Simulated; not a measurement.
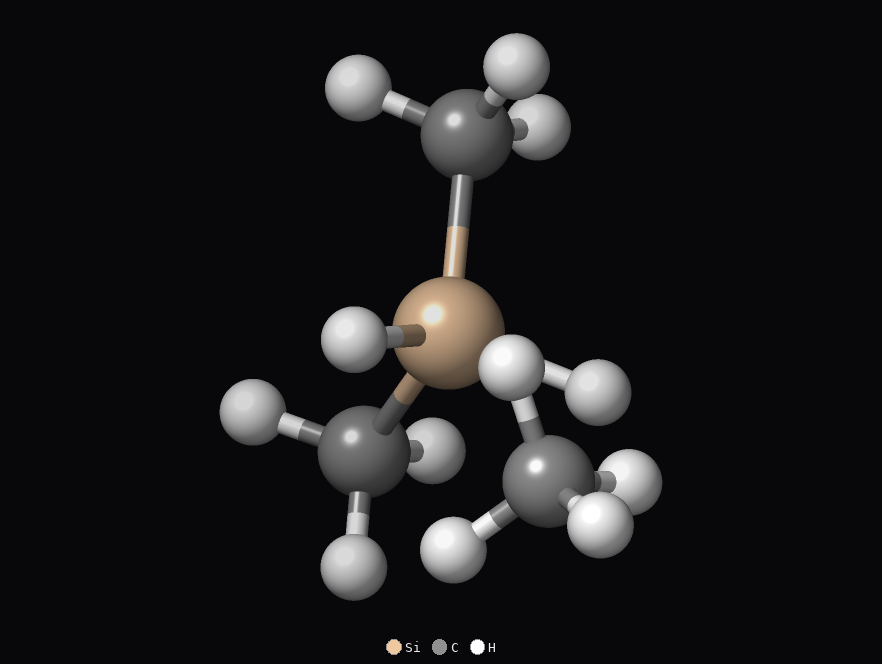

Source: calculation with the program.

Ball-and-stick drawing of a structure.

> Which formula does it have?

C3H12Si, 16 atoms: 3 carbon, 12 hydrogen and 1 silicon. Judged by distances it falls into 2 fragments: C2H8Si, CH4.

> Count the bonded pairs by element.

10 C–H, 2 Si–H, 2 C–Si. Sticks follow a distance rule.

> What is the point group of this geometry?

Cs.

The PBE0-D4/def2-TZVP run behind this (16 atoms in its input) took 32 s (wall time) on 8 threads of Arm Neoverse V1. The host was shared with other jobs. The program was a development build.
